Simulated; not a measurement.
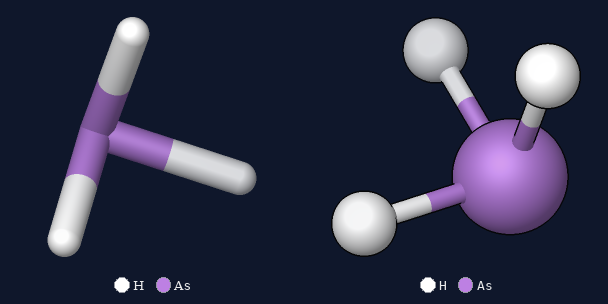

Two views of one molecule.

The computed structure is the end point of a PBE0-D4/def2-TZVP optimisation.

Identify the structure.

It has 4 atoms: 1 arsenic and 3 hydrogen (AsH3). The point group is C3v. Coordination: 1 As trigonal pyramidal.

The parts below concern this one geometry. Atoms keep their numbers from picture to picture.

**Shape**

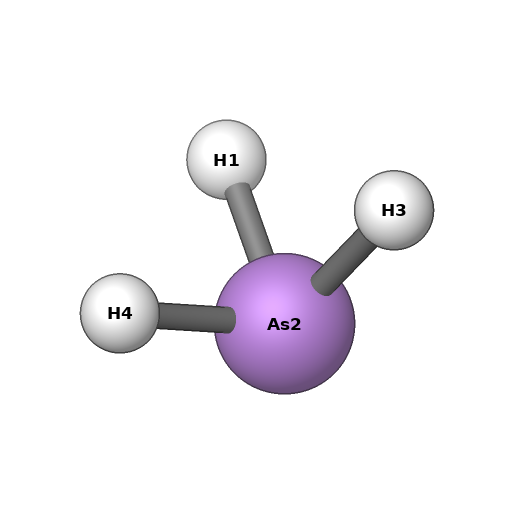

Atoms carry their numbers in the input.

List the bonds and their lengths.

```
  bond  length (Å)
H1–As2       1.522
As2–H3       1.522
As2–H4       1.522
```

**Dipole moment**

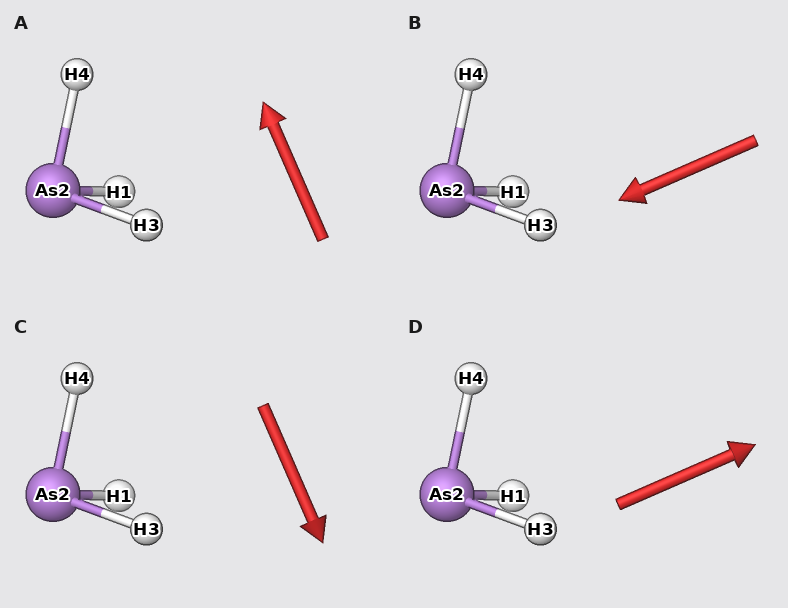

The same molecule four times, each with an arrow. Properties computed with RKS PBE0-D4/def2-TZVP.

Which arrow points along the dipole moment, from the negative to the positive end?

Answer. D. The dipole moment is 0.34 D; it points from the side of As2 to the side of H1, H3, H4 (the outermost atoms at the two ends).

**Charges**

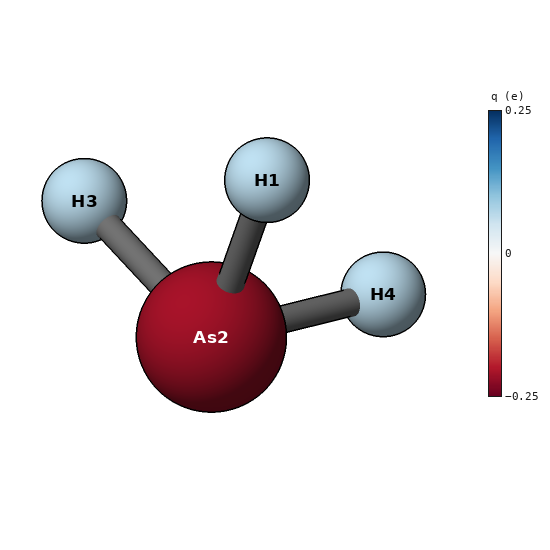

Atoms are coloured by their Mulliken charges. Level of theory: RKS PBE0-D4/def2-TZVP.

Give the Mulliken charges atom by atom.

```tsv
atom	value (e)
H1	0.07
As2	−0.21
H3	0.07
H4	0.07
```

**Thermal motion**

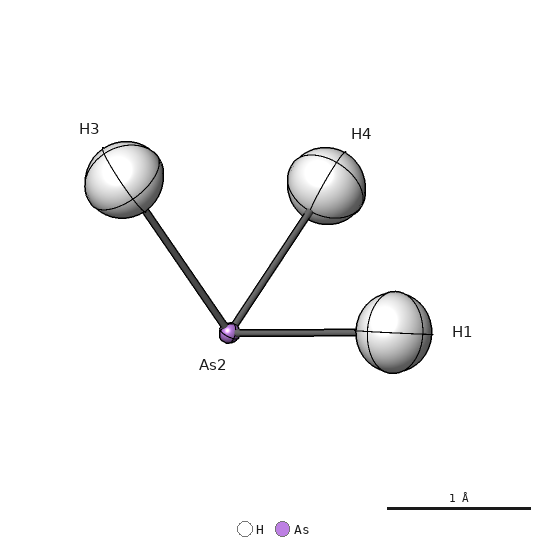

Displacement ellipsoids at the 50 % level, enlarged 2 times, from the internal vibrations of the free molecule (harmonic, no overall translation or rotation; no half-axis is drawn under 0.075 Å). Vibrations computed with RKS PBE0-D4/def2-TZVP. Temperature: 298 K.

Give the displacement parameters, one line for each set of equivalent atoms.

```
      atom  U_eq (Å²)   rms amplitudes (Å)
H1, H3, H4     0.0082  0.086, 0.092, 0.093
       As2  < 0.00001  0.002, 0.002, 0.003
```

Mulliken values depend strongly on the basis set and can even reverse the polarity of a bond.

Wall time of the runs with 4 atoms in the input: PBE0-D4/def2-TZVP relaxation, 0.95 s; PBE0-D4/def2-TZVP vibrational analysis, 3.4 s. They ran on 8 threads of Arm Neoverse V2. Launch command: `dft run in.yaml --threads 8 --pin off --events-out ev --progress --plain --max-ram 19148MiB`. This isn't a like-for-like benchmark. The hosts were shared, and the program was a development build.
